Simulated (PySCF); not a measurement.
**C8H16Sn (SnEt2(vinyl)2): density, localisation and related maps**

The calculation's input:

```
{"job": {"kind": "uv", "xc": "PBE0", "basis": "def2-SVPD", "ip": false, "nstates": 10}, "charge": 0, "multiplicity": 1}
Sn    -0.123066     0.020116    -0.118093
C     -0.154447     0.017261     2.048184
C      0.386009    -1.274963     2.645205
H     -1.196226     0.194035     2.360611
H      0.427470     0.887981     2.392804
H      0.356803    -1.263862     3.747873
H     -0.195757    -2.150176     2.313942
H      1.434386    -1.454854     2.355441
C      1.938728    -0.005667    -0.780342
C      2.698807     1.266059    -0.428269
H      1.934716    -0.178115    -1.868557
H      2.415038    -0.889831    -0.324915
H      3.746615     1.228598    -0.771005
H      2.239987     2.155522    -0.889406
H      2.723352     1.442044     0.659662
C     -1.136189     1.753499    -0.874878
C     -1.890758     1.741891    -1.978403
H     -1.025936     2.702383    -0.333365
H     -2.047786     0.828958    -2.565017
H     -2.392567     2.644022    -2.351112
C     -1.143867    -1.715738    -0.861949
C     -2.466443    -1.774001    -1.048978
H     -0.550323    -2.610087    -1.094060
H     -3.125419    -0.921619    -0.844655
H     -2.963085    -2.679716    -1.420098
```

Run with:

```sh
OMP_NUM_THREADS=1 python probes_run.py task.json out
```

Geometry: PBE0-D3(BJ)/def2-SVP; core potentials replace the inner electrons of Sn.

All numbers below come from PBE0/def2-SVPD, SCF density, gas phase, scalar-relativistic core potentials on the heavy atoms (PySCF 2.14.0).

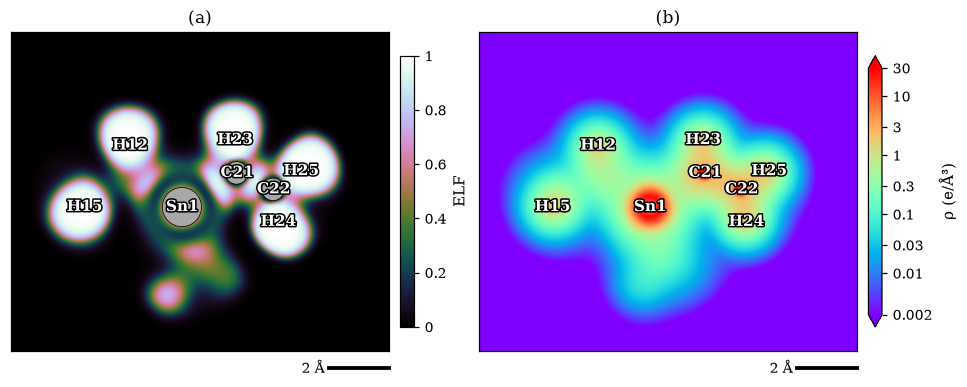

Figure 1. (a) electron localisation function; (b) electron density on the plane of atoms Sn1, C21 and C22. Grey discs cover the atomic cores in the ELF map.

**Read the bonding off the picture.**

The section cuts through Sn, H and C sites.
C–C (1.34 Å): ρ is about 2.2 e/Å³ halfway; the ELF peaks at about 0.95 between the atoms (a multiple bond).
C–Sn (2.15 Å): ρ at the midpoint is about 0.69 e/Å³; the ELF peaks at about 0.95 in the valence shell of C, 0.7 Å from its nucleus, and drops to about 0.15 between the two atoms.
C–H (1.10 Å): ρ is about 1.9 e/Å³ halfway; the ELF climbs to about 1 towards the hydrogen, as it does in any bond to H; a covalent bond by its length.

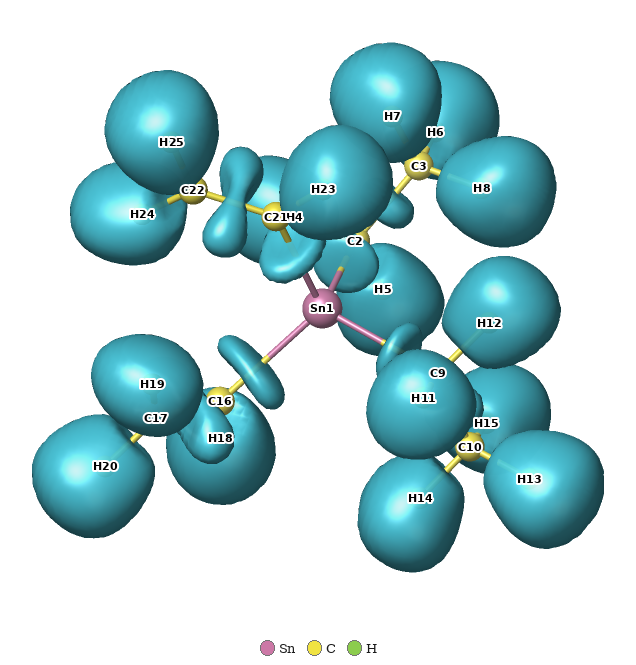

Figure 2. Isosurface of the electron localisation function at 0.8 (cyan), seen at a tilt. Only the valence region is drawn (cores and ρ < 0.01 e/Å³ removed).

**Describe the localisation domains.**

The surface consists of four regions between bonded C–C atoms (shared pairs), 16 regions around hydrogen nuclei and four lobes of the valence shell of C pointing towards Sn (polar bonds).

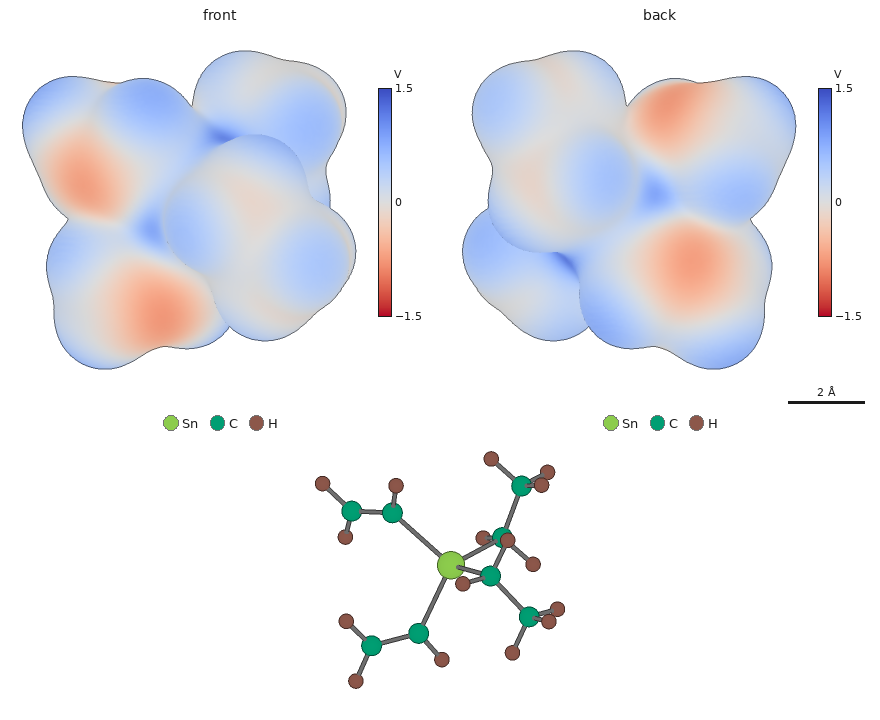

Figure 3. The electrostatic potential painted on the density surface at 0.002 e/bohr³, seen from the front and from behind; the colour scale runs from red (negative) to blue (positive). The bare structure is drawn below in the same view.

**Which sites attract a positive test charge, and which a negative one?**

A positive charge is drawn to the negative regions and a negative charge to the positive ones. The most negative region (about −0.7 V, or −16 kcal/mol for a unit charge) lies over the π face of C16, C17, C21 and C22, the most positive (about +1.0 V, or +23 kcal/mol for a unit charge) over Sn1.

Time and hardware: the TDDFT PBE0/def2-SVPD run behind this (25 atoms in its input) took 4 min of wall time on one thread of AMD EPYC, with a peak memory of 1.5 GiB. The host was shared with other jobs.
